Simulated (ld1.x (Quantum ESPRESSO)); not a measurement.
## Run report: Si, pseudopotential generation

System: silicon (Si, Z = 14), core [Ne], reference valence 3s2 3p0.5 (an ion of charge +1.5), valence charge 4.
Method: PAW potential, PBEsol, scalar-relativistic, made with ld1.x (Quantum ESPRESSO) 7.5.

### Input file
```
 &input
   title='Si', zed=14., rel=1, dft='PBESOL', iswitch=3,
   config='[Ne] 3s2 3p0.5 3d-2',
   nld=3, rlderiv=2.55, eminld=-4.0, emaxld=5.0, deld=0.02
 /
 &inputp
   pseudotype=3, lpaw=.true., tm=.true., lloc=-1, rcloc=1.55,
   nlcc=.true., new_core_ps=.true., rcore=2.05,
   which_augfun='BESSEL', rmatch_augfun=1.20,
   file_pseudopw='Si.UPF', file_wfcaegen='ae.wfc', file_wfcncgen='nc.wfc', file_beta='beta', file_chi='chi', file_wfcusgen='us.wfc'
 /
5
3S  1  0   2.00   0.00  1.80  2.00  0.0
3S  1  0   0.00  -1.15  1.80  2.00  0.0
3P  2  1   0.50   0.00  1.70  2.35  0.0
3P  2  1   0.00   0.05  1.70  2.35  0.0
3D  3  2  -2.00   0.20  1.65  2.05  0.0
 &test
   configts(1)='3s2 3p0.5'
 /
```

Launched with:
```bash
ld1.x < Si.in > Si.out
```

### Log
```
     Program LD1 v.7.5

     !!!!!!!!!!!!!!!!!!! WARNING !!!!!!!!!!!!!!!!!!!!!!!
     Message from routine ld1_readin:
     US requires at least two energies per channel 3D
     !!!!!!!!!!!!!!!!!!!!!!!!!!!!!!!!!!!!!!!!!!!!!!!!!!!
     --------------------------- All-electron run ----------------------------

     Si
     scalar relativistic calculation

     atomic number is 14.00
     dft =PBESOL   lsd =0 sic =0 latt =0  beta=0.20 tr2=1.0E-14
     Exchange-correlation= PBESOL
                           (   1   4  10   8   0   0   0)
     mesh =1141 r(mesh) = 100.57892 a.u. xmin = -7.00 dx = 0.01250
     1 Ry =  13.60569312 eV, c = 137.03599908

     n l     nl                  e(Ry)          e(Ha)          e(eV)
     1 0     1S 1( 2.00)      -132.1373       -66.0687     -1797.8199
     2 0     2S 1( 2.00)       -11.3376        -5.6688      -154.2565
     2 1     2P 1( 6.00)        -8.1276        -4.0638      -110.5815
     3 0     3S 1( 2.00)        -1.7353        -0.8676       -23.6096
     3 1     3P 1( 0.50)        -1.1702        -0.5851       -15.9208

     final scf error:  6.3E-15 reached in  25 iterations

     Etot =    -577.525678 Ry,    -288.762839 Ha,   -7857.637145 eV

     Ekin =     578.887284 Ry,     289.443642 Ha,    7876.162742 eV
     Encl =   -1366.711200 Ry,    -683.355600 Ha,  -18595.053171 eV
     Eh   =     249.753656 Ry,     124.876828 Ha,    3398.071604 eV
     Exc  =     -39.455419 Ry,     -19.727709 Ha,    -536.818319 eV

     normalization and overlap integrals

     s(1S/1S) =  1.000000  <r> =   0.1114  <r2> =    0.0167  r(max) =   0.0723
     s(2S/2S) =  1.000000  <r> =   0.5683  <r2> =    0.3860  r(max) =   0.4543
     s(2P/2P) =  1.000000  <r> =   0.5371  <r2> =    0.3641  r(max) =   0.3861
     s(3S/3S) =  1.000000  <r> =   2.0046  <r2> =    4.6154  r(max) =   1.7306
     s(3P/3P) =  1.000000  <r> =   2.3324  <r2> =    6.3267  r(max) =   1.9610

     ------------------------ End of All-electron run ------------------------

     --------------------- Generating PAW atomic setup --------------------

      Generating local potential from pseudized AE potential:
      Matching radius rcloc =   1.5500

      Local pseudo, rcloc= 1.546 Estimated cut-off energy=     9.56 Ry

      Computing core charge for nlcc:

       r > 2.06 : true rho core
      Core charge pseudized with two Bessel functions
      Integrated core pseudo-charge :   0.24
      Wfc-us  3S rcutus= 1.986  Estimated cut-off energy=    11.81 Ry
      Wfc-us  3S rcutus= 1.986  Estimated cut-off energy=    13.04 Ry
      Wfc-us  3P rcutus= 2.365  Estimated cut-off energy=    13.85 Ry
      Wfc-us  3P rcutus= 2.365  Estimated cut-off energy=    18.62 Ry
      Wfc-us  3D rcutus= 2.036  Estimated cut-off energy=    27.39 Ry

     Required augmentation: BESSEL   radius:    1.200000
     Suggested rho cutoff for augmentation:  68.45 Ry

 %%%%%%%%%%%%%%%%%%%%%%%%%%%%%%%%%%%%%%%%%%%%%%%%%%%%%%%%%%%%%%%%%%%%%%%%%%%%%%
     Error in routine new_paw_hamiltonian (1):
     negative rho
 %%%%%%%%%%%%%%%%%%%%%%%%%%%%%%%%%%%%%%%%%%%%%%%%%%%%%%%%%%%%%%%%%%%%%%%%%%%%%%

     stopping ...
```

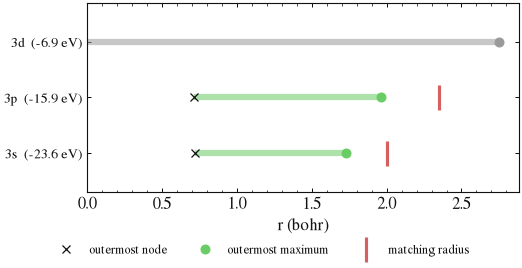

Figure 1. Outer shells of the all-electron reference atom: each bar runs from the outermost node (or the nucleus) to the outermost maximum of u(r); the tick is the radius chosen for the pseudo-wave. Shells without a tick have no pseudo-wave of their own. Levels, nodes and maxima are from ld1.x, scalar-relativistic.

- Radii against the shells: 3s: 2.00 bohr, outside the maximum; 3p: 2.35 bohr, outside the maximum.

### Outcome

```
quantity                      value
 outcome        ended with an error
hardware  1 CPU thread, shared host
```

### Diagnosis

The generator stopped with the message “new_paw_hamiltonian: negative rho”. In words: the spherical valence density built from the smooth waves and the augmentation charge turned negative at some radius.

Run time: the run behind this lasted 0.13 s of wall time on one thread (processor not recorded).
